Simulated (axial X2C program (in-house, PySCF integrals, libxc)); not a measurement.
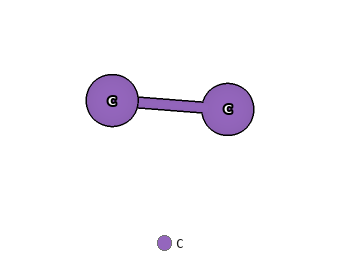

**Figure 1.** The molecule at the reference distance of 1.404 Å.

# Run report: C₂⁺, relativistic diatomic calculation

- system: C₂⁺, single determinant with M_S = 1/2 and |Λ| = 0 (not the lowest found).
- method: PBE0, spin-free X2C-1e, C dyall-v3z (cores contracted) (axial X2C program (in-house, PySCF integrals, libxc))

Input file:
```
{"zs": [6, 6], "q": 1, "bas": ["dyall-v3z", "dyall-v3z"], "levels": ["PBE0", "HF", "PBE50"], "cc": true, "r0": 1.34, "thr": -2.0, "nmax": 90, "npts": 10, "nst": 2, "ntry": 6}
```

The line is the task of a batch: nuclear charges, charge, bases, the levels to run, a first guess of the distance and further settings. This report covers PBE0 without spin-orbit coupling. The log is that of the reference distance 1.404 Å, started from orbitals converged before.

Hardware: 1 thread of Arm Neoverse V1, 24 GiB of memory available, shared host.

The run was one of a batch that the task file lists, launched with:
```bash
python <driver script> task.json out
```

Log:
```
spin-free X2C-1e  PBE0
basis functions 84  fitting functions 512  grid points 4350
iter        total energy     max residual
   1        -75.424516126     3.73e-05
   2        -75.424516133     8.02e-06
converged
one-electron -123.36781232  Coulomb 44.50532549  exact exchange -2.45572954  xc functional -7.67494620  nuclear repulsion 13.56864643
```

The points of the curve:

```tsv
R (Å)	E (hartree)	dipole (D; origin at the first atom, positive when the second is positive)	highest filled (eV)	lowest empty (eV)
1.222	−75.386894	2.93	−19.51	−16.02
1.278	−75.408285	3.07	−19.40	−15.61
1.320	−75.417763	3.17	−19.31	−15.33
1.362	−75.422853	3.27	−19.23	−15.06
1.404	−75.424516	3.37	−19.15	−14.81
1.453	−75.423124	3.49	−19.05	−14.69
1.502	−75.419042	3.61	−18.95	−14.58
1.565	−75.411036	3.76	−18.58	−14.44
1.643	−75.398616	3.95	−18.13	−14.27
```

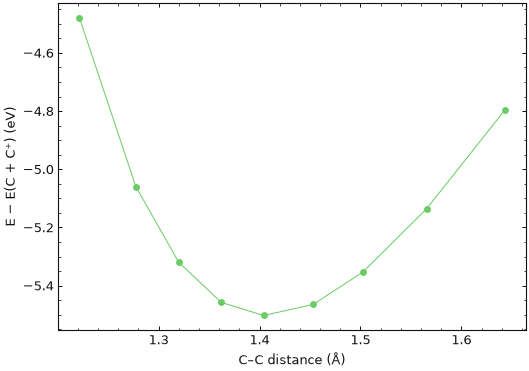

**Figure 2.** Energy at 9 bond lengths, for one set of occupations held fixed; the line joins the points. A polynomial of degree 6 through 9 points gives rₑ = 1.407 Å, ωₑ = 1346 cm⁻¹, ωₑxₑ = 11 cm⁻¹ and Bₑ = 1.418 cm⁻¹. The minimum lies 5.50 eV below C + C⁺, each computed as one determinant at the same level.

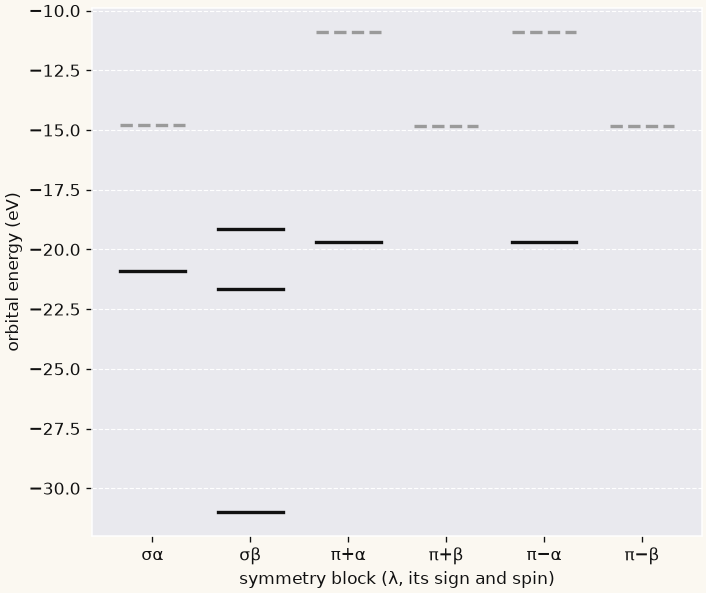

**Figure 3.** Orbital energies near the frontier at 1.40 Å, filled (solid) and empty (dashed); a label such as π−α means λ = −1 and α spin. The highest filled orbital (σβ; 36 % C p, 36 % C p) lies at −19.15 eV, the lowest empty one (π−β; 48 % C p, 48 % C p) at −14.81 eV.

Key numbers:

```tsv
quantity	value
outcome	converged
bond length rₑ	1.407 Å
ωₑ	1346 cm⁻¹
energy at the minimum	−75.42452 hartree
depth below the fragments	5.50 eV
largest ⟨S²⟩ along the curve	1.78
wall time	1.6 s
peak memory	0.4 GiB
```

Remarks:

⟨S²⟩ reaches 1.78 where a pure state of this multiplicity has 0.75, so the determinant is spin-contaminated. Limits: 9 of the 10 points asked for were kept.
